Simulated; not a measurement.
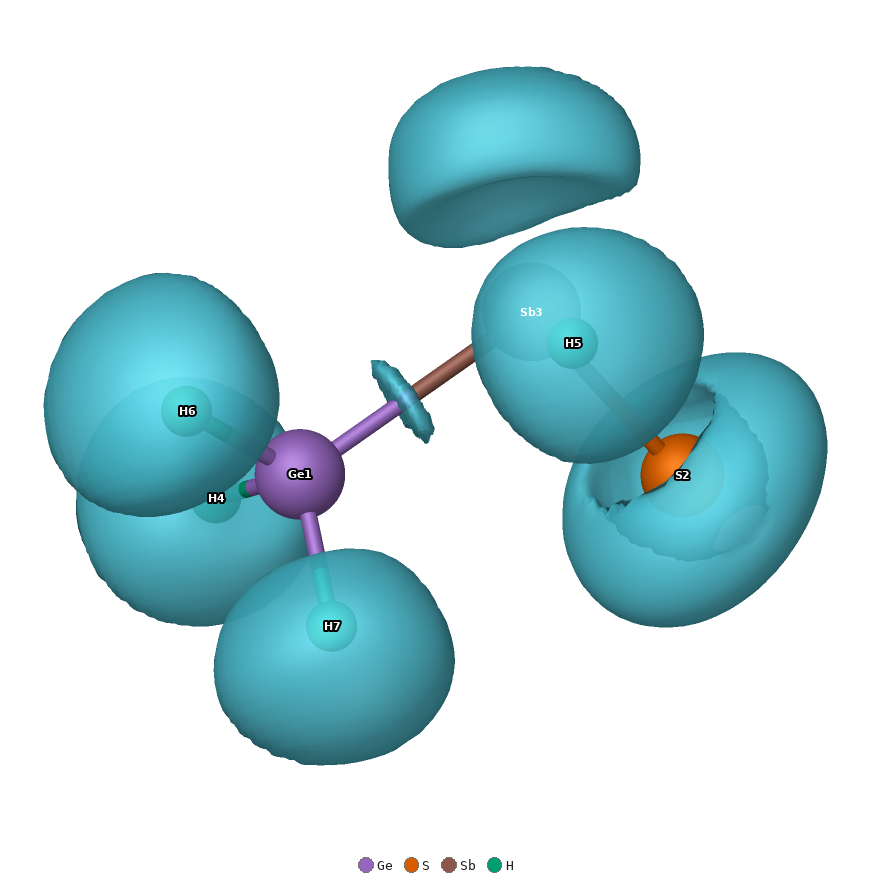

*GeH4SSb (charge −1). Isosurface of the electron localisation function at 0.8 (cyan), seen at an oblique angle. Only the valence region is drawn (cores and ρ < 0.01 e/Å³ removed).*

Geometry: B3LYP-D3(BJ)/def2-SVPD; core potentials replace the inner electrons of Sb.

Method: isolated molecule in a Gaussian basis; Kohn-Sham density functional theory, functional PBE0.

Input

```
crystal:
  periodic: [false, false, false]
  atoms:
    - {symbol: Ge, position_ang: [0.073718, 0.145141, 1.238902]}
    - {symbol: S, position_ang: [0.402723, -2.345952, -1.749005]}
    - {symbol: Sb, position_ang: [-1.162793, -0.726603, -0.985991]}
    - {symbol: H, position_ang: [-0.001531, -0.905389, 2.387254]}
    - {symbol: H, position_ang: [-0.590049, 0.748710, -1.758439]}
    - {symbol: H, position_ang: [-0.531906, 1.445064, 1.874217]}
    - {symbol: H, position_ang: [1.588318, 0.447829, 1.062312]}
basis:
  gaussian:
    orbitals: def2-TZVPD
total_charge: -1
magnetization:
  spin_polarized: false
  initial_magnetization: 0
hamiltonian:
  xc: pbe0
output: {forces: true, orbitals: {seedname: orbitals}}
```

Run with:

```sh
dft run input.yaml --threads 2 --pin off --max-ram 4350MiB --events-out events.jsonl --progress --plain --runs-dir runs
```

Question: What do the ELF domains correspond to?

Answer: The surface consists of one region between bonded Ge–Sb atoms (shared pairs), four regions around hydrogen nuclei, one ring or bowl of non-bonding electrons around S and one lobe on Sb, pointing away from the bonds (lone pairs).

Values along some short contacts:
Sb–S (2.38 Å): the ELF peaks at about 0.75 in the valence shell of S, 1.0 Å from its nucleus, and drops to about 0.20 between the two atoms. Ge–Sb (2.69 Å): the ELF peaks at about 0.85 between the atoms (a shared electron pair).

Cost: the run behind this (7 atoms in its input) took 9 s (wall time) on 2 threads of Arm Neoverse V1. The host was shared, so the time is rough. The program was a development build.
